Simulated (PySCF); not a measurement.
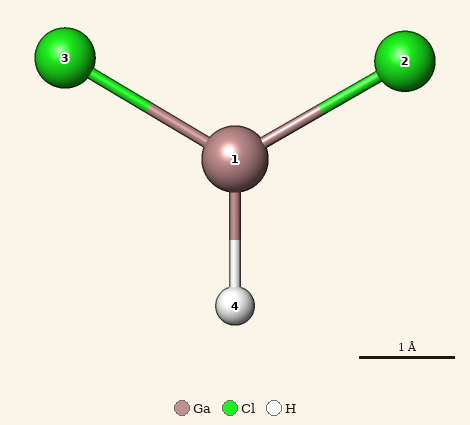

Figure 1. The structure as given in the input (ball-and-stick view, seen on its broad side; atoms are numbered from 1 in the order of the input). Sticks mark near contacts. Bond lengths as drawn: Cl–Ga 2.08 Å and Ga–H 1.55 Å.

## Run report: GaHCl₂, molecular dynamics (part 1 of 3)

GaHCl₂, computed with HF/6-311G**, RHF (PySCF 2.14.0).

The geometry comes from this level: GFN2-xTB. Figures and captions count atoms from 1; the log counts them from 0 in places.

The input (input.py)
```python
import numpy
from pyscf import gto, scf
from pyscf import md

system = gto.M(
    atom='start.xyz',
    max_memory=1860,
    verbose=3,
    spin=0,
    basis='6-311g**',
)

calc0 = scf.RHF(system)
calc0.init_guess = 'mod_huckel'
veloc = md.distributions.MaxwellBoltzmannVelocity(system, T=200, rng=numpy.random.default_rng(496))
frames = []
dyn = md.integrators.VelocityVerlet(calc0.nuc_grad_method().as_scanner(), dt=20.7, steps=25, veloc=veloc, incore_anyway=True, frames=frames)
dyn.run()
print('time (au)  E_pot  E_kin  E_tot')
for f in frames:
    print('%8.1f %15.8f %12.8f %15.8f' % (f.time, f.epot, f.ekin, f.etot))
```

File start.xyz
```
4

Ga    -0.070720    -0.118540     0.000180
Cl     2.011380    -0.134800     0.013380
Cl    -1.074260     1.705800    -0.015650
H     -0.866410    -1.452460     0.002100
```

Run on 1 thread of Intel Xeon (Granite Rapids), 64 GiB of memory available, shared host.

Run as:
```bash
OMP_NUM_THREADS=1 python input.py
```

Output
```
BOMD Time 0.00
converged SCF energy = -2842.9150791697
--------------- RHF_Scanner gradients ---------------
         x                y                z
0 Ga     0.0142941907     0.0239661700    -0.0000341093
1 Cl    -0.0227032710    -0.0015526257    -0.0001351368
2 Cl     0.0094213729    -0.0207156552     0.0001670976
3 H    -0.0010122926    -0.0016978891     0.0000021485
----------------------------------------------
----------- VelocityVerlet final geometry -----------
         x                y                z
0 Ga    -0.1336414315    -0.2240081348     0.0003401507
1 Cl     3.8009573324    -0.2547350816     0.0252845355
2 Cl    -2.0300571866     3.2234948233    -0.0295742138
3 H    -1.6372776116    -2.7447516069     0.0039684249
----------------------------------------------
------------ VelocityVerlet final velocity -----------
         x                y                z
0 Ga    -0.0000440142    -0.0000672728     0.0000425146
1 Cl    -0.0000582320    -0.0001294453     0.0001043020
2 Cl    -0.0000469278    -0.0001181472     0.0000698713
3 H     0.0001278880    -0.0004084568    -0.0003896302
----------------------------------------------
Ekin =   0.0024868360226
Epot = -2842.9150791696966
Etot = -2842.9125923336742

BOMD Time 20.70

WARN: Mole.unit (angstrom) is changed to B

converged SCF energy = -2842.91504424159
--------------- RHF_Scanner gradients ---------------
         x                y                z
0 Ga     0.0145327122     0.0246945591     0.0001298201
1 Cl    -0.0227868891    -0.0015877668    -0.0001870930
2 Cl     0.0095060636    -0.0207893245     0.0001204944
3 H    -0.0012518867    -0.0023174678    -0.0000632216
----------------------------------------------
----------- VelocityVerlet final geometry -----------
         x                y                z
0 Ga    -0.1345768993    -0.2254415491     0.0012202617
1 Cl     3.7998282367    -0.2574093817     0.0274440413
2 Cl    -2.0310602565     3.2211188026    -0.0281284399
3 H    -1.6345122776    -2.7530086592    -0.0040971712
----------------------------------------------
------------ VelocityVerlet final velocity -----------
         x                y                z
0 Ga    -0.0000463888    -0.0000712813     0.0000425067
1 Cl    -0.0000508458    -0.0001289354     0.0001043543
2 Cl    -0.0000500010    -0.0001114081     0.0000698246
3 H     0.0001406438    -0.0003858355    -0.0003892861
----------------------------------------------
Ekin =   0.0024520171498
Epot = -2842.9150442415871
Etot = -2842.9125922244375

BOMD Time 41.40
converged SCF energy = -2842.91501723109
--------------- RHF_Scanner gradients ---------------
         x                y                z
0 Ga     0.0146888197     0.0252888878     0.0002964007
1 Cl    -0.0228258544    -0.0016244355    -0.0002385908
2 Cl     0.0095682010    -0.0208253450     0.0000739893
3 H    -0.0014311662    -0.0028391073    -0.0001317992
----------------------------------------------
----------- VelocityVerlet final geometry -----------
         x                y                z
0 Ga    -0.1355619288    -0.2269591808     0.0020999300
1 Cl     3.7988523147    -0.2600730088     0.0296048047
2 Cl    -2.0321272262     3.2188825281    -0.0266834759
3 H    -1.6314549587    -2.7607251947    -0.0121480216
----------------------------------------------
------------ VelocityVerlet final velocity -----------
         x                y                z
0 Ga    -0.0000487960    -0.0000753987     0.0000424716
1 Cl    -0.0000434398    -0.0001284139     0.0001044234
2 Cl    -0.0000530980    -0.0001046512     0.0000697930
3 H     0.0001557594    -0.0003567848    -0.0003881875
----------------------------------------------
Ekin =   0.0024251112804
Epot = -2842.9150172310888
Etot = -2842.9125921198083

BOMD Time 62.10
converged SCF energy = -2842.91499985878
--------------- RHF_Scanner gradients ---------------
         x                y                z
0 Ga     0.0147545682     0.0257330580     0.0004638413
1 Cl    -0.0228201973    -0.0016626645    -0.0002897655
2 Cl     0.0096075551    -0.0208240953     0.0000274524
3 H    -0.0015419261    -0.0032462982    -0.0002015282
----------------------------------------------
----------- VelocityVerlet final geometry -----------
         x                y                z
0 Ga    -0.1365970525    -0.2285630566     0.0029785874
1 Cl     3.7980298283    -0.2627257164     0.0317671719
2 Cl    -2.0332585135     3.2167862417    -0.0252390093
3 H    -1.6280638404    -2.7677795484    -0.0201681318
----------------------------------------------
------------ VelocityVerlet final velocity -----------
         x                y                z
0 Ga    -0.0000512214    -0.0000796017     0.0000424090
1 Cl    -0.0000360284    -0.0001278802     0.0001045092
2 Cl    -0.0000562115    -0.0000978887     0.0000697765
3 H     0.0001725089    -0.0003225013    -0.0003863096
----------------------------------------------
Ekin =   0.0024078247087
Epot = -2842.9149998587800
Etot = -2842.9125920340712

BOMD Time 82.80
converged SCF energy = -2842.91499357075
--------------- RHF_Scanner gradients ---------------
         x                y                z
0 Ga     0.0147246343     0.0260149711     0.0006308923
1 Cl    -0.0227703699    -0.0017026181    -0.0003404027
2 Cl     0.0096238588    -0.0207858073    -0.0000189504
3 H    -0.0015781231    -0.0035265456    -0.0002715392
----------------------------------------------
----------- VelocityVerlet final geometry -----------
         x                y                z
0 Ga    -0.1376824945    -0.2302546914     0.0038556630
1 Cl     3.7973607395    -0.2653672475     0.0339314869
2 Cl    -2.0344543829     3.2148299351    -0.0237947272
3 H    -1.6243130895    -2.7740767487    -0.0281412384
----------------------------------------------
------------ VelocityVerlet final velocity -----------
         x                y                z
0 Ga    -0.0000536498    -0.0000838645     0.0000423188
1 Cl    -0.0000286260    -0.0001273338     0.0001046116
2 Cl    -0.0000593341    -0.0000911326     0.0000697752
3 H     0.0001900864    -0.0002843450    -0.0003836445
----------------------------------------------
Ekin =   0.0024015932938
Epot = -2842.9149935707501
Etot = -2842.9125919774565

BOMD Time 103.50
converged SCF energy = -2842.91499933508
--------------- RHF_Scanner gradients ---------------
         x                y                z
0 Ga     0.0145962864     0.0261268734     0.0007959443
1 Cl    -0.0226767523    -0.0017443276    -0.0003904139
2 Cl     0.0096169650    -0.0207107972    -0.0000651653
3 H    -0.0015364991    -0.0036717487    -0.0003403651
----------------------------------------------
----------- VelocityVerlet final geometry -----------
         x                y                z
0 Ga    -0.1388181529    -0.2320350466     0.0047305870
1 Cl     3.7968447134    -0.2679973337     0.0360980902
2 Cl    -2.0357149439     3.2130133509    -0.0223503177
3 H    -1.6201942636    -2.7795514318    -0.0360510123
----------------------------------------------
------------ VelocityVerlet final velocity -----------
         x                y                z
0 Ga    -0.0000560651    -0.0000881597     0.0000422013
1 Cl    -0.0000212468    -0.0001267741     0.0001047302
2 Cl    -0.0000624582    -0.0000843949     0.0000697888
3 H     0.0002076333    -0.0002437918    -0.0003801972
----------------------------------------------
Ekin =   0.0024073764219
Epot = -2842.9149993350834
Etot = -2842.9125919586613

BOMD Time 124.20
converged SCF energy = -2842.91501750158
--------------- RHF_Scanner gradients ---------------
         x                y                z
0 Ga     0.0143692879     0.0260650955     0.0009574163
1 Cl    -0.0225397905    -0.0017877132    -0.0004397095
2 Cl     0.0095868200    -0.0205993061    -0.0001111375
3 H    -0.0014163174    -0.0036780762    -0.0004065693
----------------------------------------------
----------- VelocityVerlet final geometry -----------
         x                y                z
0 Ga    -0.1400035898    -0.2339045039     0.0056027966
1 Cl     3.7964811207    -0.2706156945     0.0382673177
2 Cl    -2.0370401503     3.2113359849    -0.0209054702
3 H    -1.6157170709    -2.7841697312    -0.0438814007
----------------------------------------------
------------ VelocityVerlet final velocity -----------
         x                y                z
0 Ga    -0.0000584512    -0.0000924591     0.0000420569
1 Cl    -0.0000139051    -0.0001262006     0.0001048650
2 Cl    -0.0000655762    -0.0000776875     0.0000698174
3 H     0.0002242686    -0.0002023850    -0.0003759891
----------------------------------------------
Ekin =   0.0024255203162
Epot = -2842.9150175015766
Etot = -2842.9125919812604

BOMD Time 144.90
converged SCF energy = -2842.91504774236
--------------- RHF_Scanner gradients ---------------
         x                y                z
0 Ga     0.0140461178     0.0258307386     0.0011139941
1 Cl    -0.0223600100    -0.0018326772    -0.0004881695
2 Cl     0.0095334538    -0.0204515596    -0.0001567818
3 H    -0.0012195615    -0.0035465018    -0.0004690428
----------------------------------------------
----------- VelocityVerlet final geometry -----------
         x                y                z
0 Ga    -0.1412380312    -0.2358628525     0.0064717410
1 Cl     3.7962690407    -0.2732220382     0.0404395010
2 Cl    -2.0384297995     3.2097970877    -0.0194598756
3 H    -1.6109095421    -2.7879301711    -0.0516169627
----------------------------------------------
------------ VelocityVerlet final velocity -----------
         x                y                z
0 Ga    -0.0000607919    -0.0000967340     0.0000418862
1 Cl    -0.0000066149    -0.0001256128     0.0001050157
2 Cl    -0.0000686807    -0.0000710222     0.0000698609
3 H     0.0002391184    -0.0001616838    -0.0003710562
----------------------------------------------
Ekin =   0.0024556977493
Epot = -2842.9150477423614
Etot = -2842.9125920446122

BOMD Time 165.60
converged SCF energy = -2842.91508908139
--------------- RHF_Scanner gradients ---------------
         x                y                z
0 Ga     0.0136312917     0.0254289746     0.0012640557
1 Cl    -0.0221377848    -0.0018789050    -0.0005357503
2 Cl     0.0094571018    -0.0202679553    -0.0002020883
3 H    -0.0009506087    -0.0032821143    -0.0005262171
----------------------------------------------
----------- VelocityVerlet final geometry -----------
         x                y                z
0 Ga    -0.1425203748    -0.2379092932     0.0073368863
1 Cl     3.7962072649    -0.2758160626     0.0426149658
2 Cl    -2.0398835326     3.2083956661    -0.0180132271
3 H    -1.6058175677    -2.7908634393    -0.0592431270
----------------------------------------------
------------ VelocityVerlet final velocity -----------
         x                y                z
0 Ga    -0.0000630719    -0.0001009566     0.0000416903
1 Cl     0.0000006101    -0.0001250101     0.0001051819
2 Cl    -0.0000717642    -0.0000644107     0.0000699192
3 H     0.0002513446    -0.0001232133    -0.0003654492
----------------------------------------------
Ekin =   0.0024969389531
Epot = -2842.9150890813894
Etot = -2842.9125921424366

BOMD Time 186.30
converged SCF energy = -2842.91514000839
--------------- RHF_Scanner gradients ---------------
         x                y                z
0 Ga     0.0131319410     0.0248694191     0.0014065101
1 Cl    -0.0218736537    -0.0019260599    -0.0005823502
2 Cl     0.0093580310    -0.0200487270    -0.0002469879
3 H    -0.0006163184    -0.0028946322    -0.0005771721
----------------------------------------------
----------- VelocityVerlet final geometry -----------
         x                y                z
0 Ga    -0.1438492061    -0.2400424558     0.0081977207
1 Cl     3.7962942995    -0.2783974571     0.0447940319
2 Cl    -2.0414008364     3.2071304859    -0.0165652202
3 H    -1.6005038772    -2.7930312005    -0.0667465585
----------------------------------------------
------------ VelocityVerlet final velocity -----------
         x                y                z
0 Ga    -0.0000652765    -0.0001051000     0.0000414703
1 Cl     0.0000077561    -0.0001243923     0.0001053634
2 Cl    -0.0000748191    -0.0000578646     0.0000699921
3 H     0.0002601722    -0.0000884152    -0.0003592330
----------------------------------------------
Ekin =   0.0025477456100
Epot = -2842.9151400083888
Etot = -2842.9125922627786

BOMD Time 207.00
converged SCF energy = -2842.91519866439
--------------- RHF_Scanner gradients ---------------
         x                y                z
0 Ga     0.0125573345     0.0241660041     0.0015401955
1 Cl    -0.0215680545    -0.0019736399    -0.0006279904
2 Cl     0.0092366956    -0.0197942662    -0.0002915118
3 H    -0.0002259756    -0.0023980979    -0.0006206934
----------------------------------------------
----------- VelocityVerlet final geometry -----------
         x                y                z
0 Ga    -0.1452228221    -0.2422604321     0.0090537584
1 Cl     3.7965283691    -0.2809659045     0.0469770126
2 Cl    -2.0429810450     3.2060000735    -0.0151155530
3 H    -1.5950464391    -2.7945238295    -0.0741153728
----------------------------------------------
------------ VelocityVerlet final velocity -----------
         x                y                z
0 Ga    -0.0000673927    -0.0001091393     0.0000412276
1 Cl     0.0000148097    -0.0001237591     0.0001055600
2 Cl    -0.0000778383    -0.0000513954     0.0000700796
3 H     0.0002649174    -0.0000585975    -0.0003524846
----------------------------------------------
Ekin =   0.0026062754924
Epot = -2842.9151986643901
Etot = -2842.9125923888978

BOMD Time 227.70
converged SCF energy = -2842.91526307499
--------------- RHF_Scanner gradients ---------------
         x                y                z
0 Ga     0.0119192183     0.0233372210     0.0016650567
1 Cl    -0.0212216970    -0.0020212728    -0.0006723431
2 Cl     0.0090934812    -0.0195047466    -0.0003354056
3 H     0.0002089975    -0.0018112017    -0.0006573081
----------------------------------------------
----------- VelocityVerlet final geometry -----------
         x                y                z
0 Ga    -0.1466392630    -0.2445608231     0.0099045435
1 Cl     3.7969074194    -0.2835210851     0.0491642146
2 Cl    -2.0446233428     3.2050027183    -0.0136639263
3 H    -1.5895362954    -2.7954571358    -0.0813394190
----------------------------------------------
------------ VelocityVerlet final velocity -----------
         x                y                z
0 Ga    -0.0000694090    -0.0001130524     0.0000409636
1 Cl     0.0000217573    -0.0001231105     0.0001057711
2 Cl    -0.0000808145    -0.0000450145     0.0000701814
3 H     0.0002650131    -0.0000348835    -0.0003452847
----------------------------------------------
Ekin =   0.0026705701937
Epot = -2842.9152630749945
Etot = -2842.9125925048006

BOMD Time 248.40
converged SCF energy = -2842.9153314008
--------------- RHF_Scanner gradients ---------------
         x                y                z
0 Ga     0.0112309522     0.0224052805     0.0017806439
1 Cl    -0.0208350350    -0.0020683264    -0.0007153757
2 Cl     0.0089290373    -0.0191806412    -0.0003786556
3 H     0.0006750456    -0.0011563129    -0.0006866126
----------------------------------------------
----------- VelocityVerlet final geometry -----------
         x                y                z
0 Ga    -0.1480963528    -0.2469408025     0.0107496501
1 Cl     3.7974291221    -0.2860626787     0.0513559362
2 Cl    -2.0463267671     3.2041364743    -0.0122100449
3 H    -1.5840748974    -2.7959680049    -0.0884101574
----------------------------------------------
------------ VelocityVerlet final velocity -----------
         x                y                z
0 Ga    -0.0000713160    -0.0001168205     0.0000406797
1 Cl     0.0000285860    -0.0001224465     0.0001059964
2 Cl    -0.0000837408    -0.0000387332     0.0000702973
3 H     0.0002600326    -0.0000181653    -0.0003377134
----------------------------------------------
Ekin =   0.0027388030199
Epot = -2842.9153314007954
Etot = -2842.9125925977755

BOMD Time 269.10
converged SCF energy = -2842.91540216836
--------------- RHF_Scanner gradients ---------------
         x                y                z
0 Ga     0.0105077129     0.0213960402     0.0018871654
1 Cl    -0.0204086601    -0.0021141887    -0.0007569511
2 Cl     0.0087440485    -0.0188224066    -0.0004211585
3 H     0.0011568987    -0.0004594449    -0.0007090558
----------------------------------------------
```

Time and hardware: the PySCF run behind this (4 atoms in its input) needed 1.9 min of wall time on one thread of Intel Xeon 6975P-C (Granite Rapids). The machine was shared, so the time is rough.
